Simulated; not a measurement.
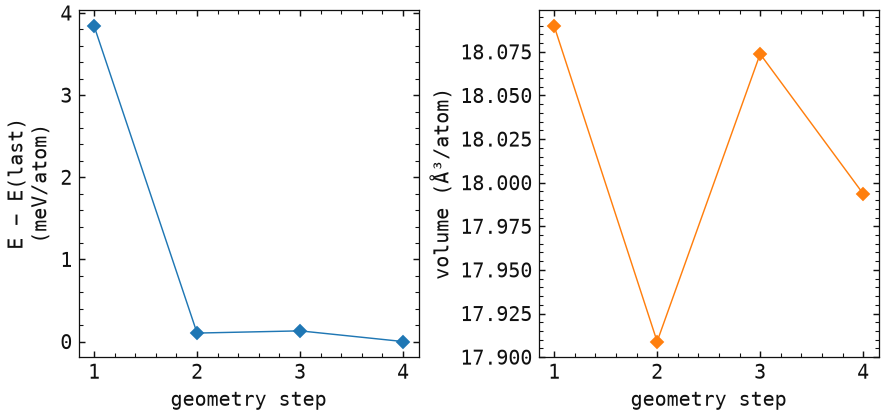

History of a geometry optimisation. The run: Ag (R-3m, 1 atom in the cell), by the program, DFT PBE, scalar-relativistic, plane waves, PAW; cutoff 420 eV, 9×9×9 k-mesh, Gaussian smearing of 0.1 eV. Atoms and cell relax. A closing SCF on a freshly chosen basis isn't drawn.

The optimisation met its thresholds at geometry 4, counting the start as the first. The energy fell by about 3.8 meV/atom from the first step to the last. All forces vanish by symmetry, so only the cell moves. The volume shrinks from 18.09 to 17.99 Å³ per atom (−0.5 %), overshooting to 17.91 at step 2.

Cost: the PBE cell relaxation behind this took 3.3 s on one thread (processor not recorded). The program was a development build.
